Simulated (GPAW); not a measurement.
# Eigenchannels: Sb chain with a Si atom on top of one atom

The transmission of a Sb chain with a Si atom on top of one atom is taken apart here into eigenchannels, independent ways through the junction (PBE in GPAW, DZP basis). They are numbered by size at each energy, so that one number can stand for different waves at different energies. The atoms stand where they were built, without relaxation. Spin–orbit coupling is left out. Both spins are treated alike.

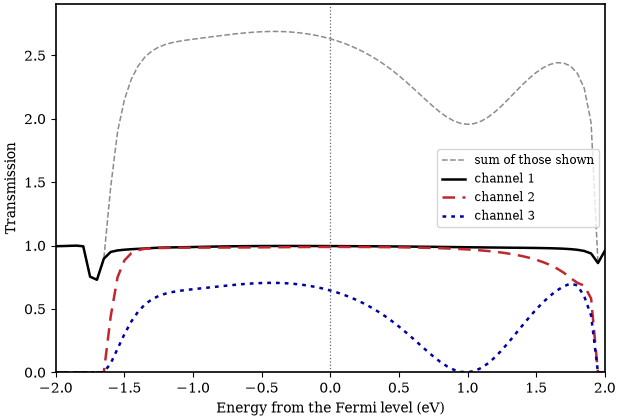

At the Fermi level channel 1, channel 2 and channel 3 pass 1.00, 0.99 and 0.65 of an electron wave for each spin. In this window channel 2 passes more than a tenth only between −1.60 and 1.90 eV. The leads are straight, evenly spaced chains, which a free chain of such atoms needn't be.

Unless a measurement is named, the values are calculated.

The run (GPAW, transmission, PBE, LCAO, SiSb9, 10 atoms, k-mesh 1×1×3, basis dzp, transverse mesh 1×1) took 24 s on 1 thread of Arm Neoverse V2, shared host.
